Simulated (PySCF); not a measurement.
# C5H6F2O3: a tour of settings, part 2 of 2

PySCF 2.14.0. Atoms count from 0. Earlier steps stand in the parts before.

## 5. Nuclear shieldings: revPBE/def2-SVP

The job: settings as JSON, then the geometry in Å.

```
{"job": {"kind": "nmr", "xc": "revPBE", "basis": "def2-SVP", "pop": false, "scf": {"aux": "def2-qzvpp-jkfit", "guess": "vsap"}}, "charge": 0, "multiplicity": 1}
C     -3.597503     0.067217    -0.113963
C     -2.393393    -0.210551     0.345546
O     -1.270863     0.022015    -0.429143
C     -0.070466    -0.278080     0.076035
O      0.126157    -0.742023     1.165088
C      1.010083     0.082145    -0.937606
O      2.280764    -0.451777    -0.624017
C      2.900864     0.077239     0.462566
F      3.139089     1.409183     0.284857
F      4.097427    -0.507031     0.565215
H     -4.466567    -0.114891     0.488652
H     -3.741320     0.478903    -1.096940
H     -2.187223    -0.625796     1.323108
H      0.750425    -0.340112    -1.910359
H      1.052725     1.176453    -1.029328
H      2.362201    -0.033951     1.418879
```

Level: GIAO revPBE/def2-SVP NMR shielding, non-relativistic, gas phase.

The program printed:

```text
final grid: 145104 points
cycle   1  E = -613.7296914643  dE =  3.988e+00  |g| = 3.696e+00  |ddm| = 2.277e+01
cycle   2  E = -582.1975509809  dE =  3.153e+01  |g| = 9.645e+00  |ddm| = 2.484e+01
cycle   3  E = -616.3314557317  dE = -3.413e+01  |g| = 3.221e+00  |ddm| = 1.011e+01
cycle   4  E = -618.5196991643  dE = -2.188e+00  |g| = 1.103e+00  |ddm| = 3.273e+00
cycle   5  E = -618.5787355569  dE = -5.904e-02  |g| = 1.044e+00  |ddm| = 1.609e+00
cycle   6  E = -618.7944293300  dE = -2.157e-01  |g| = 3.542e-01  |ddm| = 9.867e-01
cycle   7  E = -618.8138212856  dE = -1.939e-02  |g| = 1.756e-01  |ddm| = 4.213e-01
cycle   8  E = -618.8189532558  dE = -5.132e-03  |g| = 8.738e-02  |ddm| = 2.197e-01
cycle   9  E = -618.8208497800  dE = -1.897e-03  |g| = 2.664e-02  |ddm| = 1.127e-01
cycle  10  E = -618.8209686499  dE = -1.189e-04  |g| = 1.160e-02  |ddm| = 2.703e-02
cycle  11  E = -618.8209955955  dE = -2.695e-05  |g| = 2.481e-03  |ddm| = 1.112e-02
cycle  12  E = -618.8209967365  dE = -1.141e-06  |g| = 7.401e-04  |ddm| = 2.582e-03
cycle  13  E = -618.8209968375  dE = -1.011e-07  |g| = 2.665e-04  |ddm| = 7.827e-04
cycle  14  E = -618.8209968303  dE =  7.262e-09  |g| = 3.250e-04  |ddm| = 5.108e-04
cycle  15  E = -618.8209968544  dE = -2.416e-08  |g| = 2.253e-05  |ddm| = 2.917e-04
cycle  16  E = -618.8209968545  dE = -4.047e-11  |g| = 1.634e-05  |ddm| = 3.205e-05
converged SCF energy = -618.8209968545

GIAO shielding tensors (ppm)
atom      isotropic    diamagn.    paramagn.     s11        s22        s33       span
  0 C       98.891     253.975    -155.084      8.704    110.231    177.739    169.034
  1 C       56.737     249.479    -192.742    -43.633     79.833    134.010    177.643
  2 O       98.204     400.508    -302.304    -50.354    110.107    234.858    285.212
  3 C       33.724     261.954    -228.230    -58.237     76.814     82.595    140.832
  4 O      -50.927     397.595    -448.521   -317.328   -163.268    327.817    645.145
  5 C      129.369     253.778    -124.409     99.652    113.846    174.610     74.957
  6 O      241.917     394.004    -152.087    202.707    237.733    285.311     82.604
  7 C       71.847     248.429    -176.582     49.226     80.726     85.589     36.363
  8 F      289.729     470.629    -180.899    230.524    265.459    373.205    142.681
  9 F      286.281     460.545    -174.265    209.634    307.399    341.809    132.175
 10 H       27.151      28.434      -1.282     25.470     26.256     29.727      4.257
 11 H       26.973      32.831      -5.857     24.309     25.770     30.841      6.532
 12 H       24.147      31.848      -7.701     20.896     22.462     29.081      8.185
 13 H       27.441      31.436      -3.995     22.691     27.787     31.846      9.155
 14 H       27.267      33.109      -5.842     22.883     27.567     31.351      8.469
 15 H       24.489      32.381      -7.892     19.862     25.120     28.484      8.622
```

It took 27 s on 1 thread of Arm Neoverse V2, shared host; peak memory 0.67 GiB.

In short: δ C3 158.2, C1 135.2, C7 120.1, C0 93.0, H12 7.67, H15 7.33 ppm.

## 6. NMR shieldings: revPBE/IGLO-II

Same as in step 5 but for these lines:

```diff
@@ -1,2 +1,2 @@
-{"job": {"kind": "nmr", "xc": "revPBE", "basis": "def2-SVP", "pop": false, "scf": {"aux": "def2-qzvpp-jkfit", "guess": "vsap"}}, "charge": 0, "multiplicity": 1}
+{"job": {"kind": "nmr", "xc": "revPBE", "basis": "IGLO-II", "pop": true, "grid": 4}, "charge": 0, "multiplicity": 1}
 C     -3.597503     0.067217    -0.113963
```

With the program's defaults for keys left out, this is: GIAO revPBE/IGLO-II NMR shielding, non-relativistic, gas phase.

The program printed:

```text
coarse grid: 14584 points
cycle   1  E = -619.1384020863  dE =  1.682e+00  |g| = 1.327e+00  |ddm| = 3.301e+00
cycle   2  E = -617.8630278243  dE =  1.275e+00  |g| = 2.919e+00  |ddm| = 2.692e+00
cycle   3  E = -619.3455501947  dE = -1.483e+00  |g| = 6.794e-01  |ddm| = 2.227e+00
cycle   4  E = -619.4300105843  dE = -8.446e-02  |g| = 1.975e-01  |ddm| = 5.069e-01
cycle   5  E = -619.4356719119  dE = -5.661e-03  |g| = 7.103e-02  |ddm| = 1.270e-01
cycle   6  E = -619.4366526405  dE = -9.807e-04  |g| = 2.116e-02  |ddm| = 5.000e-02
cycle   7  E = -619.4367188905  dE = -6.625e-05  |g| = 8.848e-03  |ddm| = 1.593e-02
cycle   8  E = -619.4367343859  dE = -1.550e-05  |g| = 2.984e-03  |ddm| = 7.574e-03
cycle   9  E = -619.4367363374  dE = -1.952e-06  |g| = 1.153e-03  |ddm| = 2.385e-03
final grid: 379744 points
cycle  10  E = -619.4628872030  dE = -1.559e-04  |g| = 2.541e-02  |ddm| = 3.891e-02
cycle  11  E = -619.4625183188  dE =  3.689e-04  |g| = 5.172e-02  |ddm| = 3.914e-02
cycle  12  E = -619.4629802387  dE = -4.619e-04  |g| = 7.830e-03  |ddm| = 3.060e-02
cycle  13  E = -619.4629911633  dE = -1.092e-05  |g| = 2.375e-03  |ddm| = 5.269e-03
cycle  14  E = -619.4629919438  dE = -7.805e-07  |g| = 1.002e-03  |ddm| = 1.812e-03
cycle  15  E = -619.4629921421  dE = -1.983e-07  |g| = 3.341e-04  |ddm| = 7.471e-04
cycle  16  E = -619.4629921672  dE = -2.508e-08  |g| = 7.863e-05  |ddm| = 2.480e-04
cycle  17  E = -619.4629921687  dE = -1.537e-09  |g| = 2.527e-05  |ddm| = 7.050e-05
cycle  18  E = -619.4629921688  dE = -1.132e-10  |g| = 5.248e-06  |ddm| = 1.698e-05
converged SCF energy = -619.4629921688

GIAO shielding tensors (ppm)
atom      isotropic    diamagn.    paramagn.     s11        s22        s33       span
  0 C       86.112     254.425    -168.314    -10.972    102.587    166.722    177.694
  1 C       41.242     252.438    -211.197    -63.894     66.239    121.379    185.274
  2 O       75.297     400.087    -324.790    -77.686     93.114    210.463    288.148
  3 C       19.691     252.330    -232.639    -79.057     64.098     74.031    153.088
  4 O      -78.391     402.323    -480.714   -351.843   -195.263    311.932    663.776
  5 C      118.440     249.306    -130.866     88.864    101.867    164.591     75.726
  6 O      221.302     390.980    -169.679    179.828    216.593    267.484     87.657
  7 C       58.590     243.285    -184.695     36.983     67.386     71.400     34.417
  8 F      268.564     472.751    -204.186    205.392    240.002    360.299    154.907
  9 F      265.690     464.456    -198.766    180.415    282.550    334.104    153.689
 10 H       27.356      29.107      -1.751     25.646     26.412     30.010      4.364
 11 H       27.152      31.765      -4.613     24.615     25.953     30.889      6.274
 12 H       24.186      31.034      -6.848     20.828     22.614     29.117      8.289
 13 H       27.671      31.159      -3.487     22.895     28.055     32.064      9.169
 14 H       27.413      31.701      -4.288     23.032     27.729     31.479      8.446
 15 H       24.572      30.212      -5.640     20.243     25.276     28.196      7.953
```

It took 71 s on 1 thread of Arm Neoverse V2, shared host; peak memory 0.88 GiB.

Key values: δ C3 165.4, C1 143.8, C7 126.5, C0 98.9, H12 7.97, H15 7.59 ppm.

## 7. Side by side: NMR shifts

Shifts (ppm) of some atoms, chosen among heavy atoms and hydrogens apart, with basis size and wall time:

```
            run     C3     C1   H11   H10     O4     O2     O6  functions  time
  PBE0/pcSseg-1  173.3  148.4  5.27  5.08  431.5  250.0  101.2        200  31 s
revPBE/def2-SVP  158.2  135.2  4.84  4.67  391.4  242.3   98.6        170  27 s
 revPBE/IGLO-II  165.4  143.8  5.01  4.81  412.8  259.1  113.1        256  71 s
```

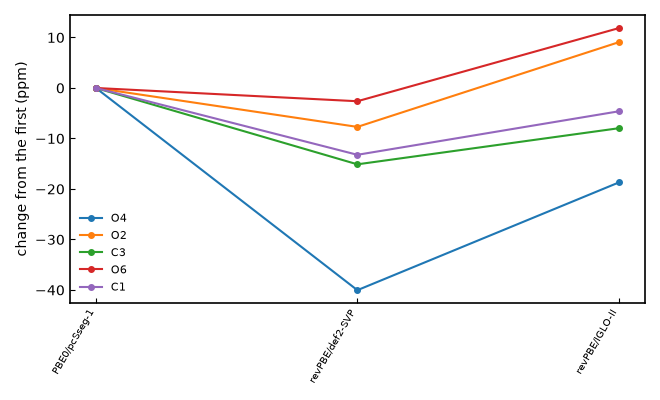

How five of the tabulated atoms move from run to run.

## 8. Summary of results

This closing draws on all 2 parts.

| quantity | value |
| --- | --- |
| 13C shifts against TMS (PBE0/pcSseg-1) | 173.3, 148.4, 123.8, 104.6, 66.4 ppm |
| 1H shifts against TMS (PBE0/pcSseg-1, means over atoms taken as alike) | 7.98, 7.44, 5.27, 5.08, 4.70 ppm |
| 17O shifts against H2O (PBE0/pcSseg-1) | 431.5, 250.0, 101.2 ppm |
| 19F shifts against CFCl3 (PBE0/pcSseg-1, means over atoms taken as alike) | -109.2 ppm |
| surface potential, least and greatest | -1.05 V and 1.42 V |
| lowest singlet (PBE0/def2-SVPD) | 5.73 eV (216 nm), f = 0.001 |
| brightest single state of those computed | state 2, 6.24 eV, f = 0.335 |
| lowest triplet | 4.22 eV |
| largest coupling of the table (PW91/6-311G**) | 1J(C,F) C7–F8, -343.2 Hz |
| range of the shift of O4 | 391.4 to 431.5 ppm |

What this shows: Single values in the summary come from the first run of each kind that ended normally (PBE0/pcSseg-1; PBE0/def2-SVPD; PW91/6-311G**), which need not be the best level. The most deshielded carbon is C3 (ester carbonyl carbon), at 173.3 ppm: it is a carbonyl in resonance with an O or N lone pair, the region of acids, esters and amides. H12 (hydrogen on an alkene carbon bearing oxygen) lies farthest downfield among hydrogen, at 7.98 ppm; attached to an sp2 carbon and in the plane of the double bond. At PBE0/pcSseg-1: Shielding is most anisotropic at O4 (span 707 ppm, paramagnetic term -499 ppm). By nearest atom (PBE0/pcSseg-1), the HOMO sits on C0 37 %; C1 26 % and the LUMO on C3 33 %; O4 18 %. The first singlet state (HOMO−1→LUMO 0.84) lies at 5.73 eV and is weak; of the 6 states computed, the strongest absorption comes from state 2 at 6.24 eV. The lowest triplet lies 1.50 eV below the lowest singlet (triplets in Tamm-Dancoff, singlets in full TDDFT). Of the pairs tabulated at PW91/6-311G**, C7–F8 (mean over like pairs) couples most strongly (-343.2 Hz; Fermi contact -327.9 Hz). Couplings across rotatable bonds belong to this one conformer; where others are populated, the observed values are averages. Density functionals describe couplings to fluorine poorly, F–F couplings above all, so those rows are rough. Across the 3 runs the shift of O4 moves most, between 391.4 (revPBE/def2-SVP) and 431.5 ppm (PBE0/pcSseg-1). Couplings from bases without tight functions are rough.
